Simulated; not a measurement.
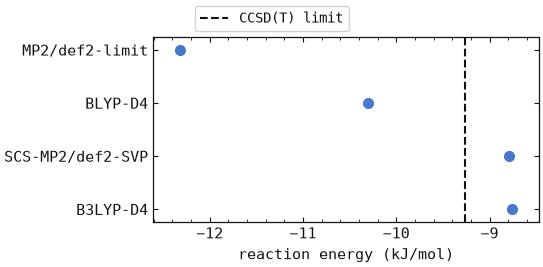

Electronic reaction energy of CH₅BFN (CNBF) + CH₄Cl₂GaN (C[NH][Ga]([Cl])[Cl]) → C₂H₆Cl₂GaN (C[N](C)[Ga]([Cl])[Cl]) + BNH₃F (NBF) (SMILES in brackets) at several levels (functionals in def2-TZVPP unless a basis is named), isolated molecules at PBE0-D4 triple-zeta geometries, minima by their frequencies, no zero-point or thermal terms. The line is frozen-core CCSD(T) at the basis limit (MP2 extrapolated from triple and quadruple zeta, plus CCSD(T) less MP2 in a smaller set). The distance of SCS-MP2/def2-SVP to the limit includes basis error.

Which level comes closest to the line (CCSD(T) limit), and which misses most?

Closest SCS-MP2/def2-SVP (−8.8 kJ/mol) and B3LYP-D4 (−8.8 kJ/mol), against −9.3 kJ/mol; farthest MP2/def2-limit (−12.3 kJ/mol).

What do zero-point energy and temperature add?

Zero-point change −1.3 kJ/mol; at 298.15 K and 1 bar the CCSD(T) limit plus thermal terms gives an enthalpy of reaction of −10.7 and a free energy of −6.3 kJ/mol (harmonic PBE0-D4 modes, ideal gas).

Known limits of this run: no scalar relativity up to krypton; outer-core shells are correlated without core-valence functions, which makes the correlated values less sure; one conformer of each flexible molecule.
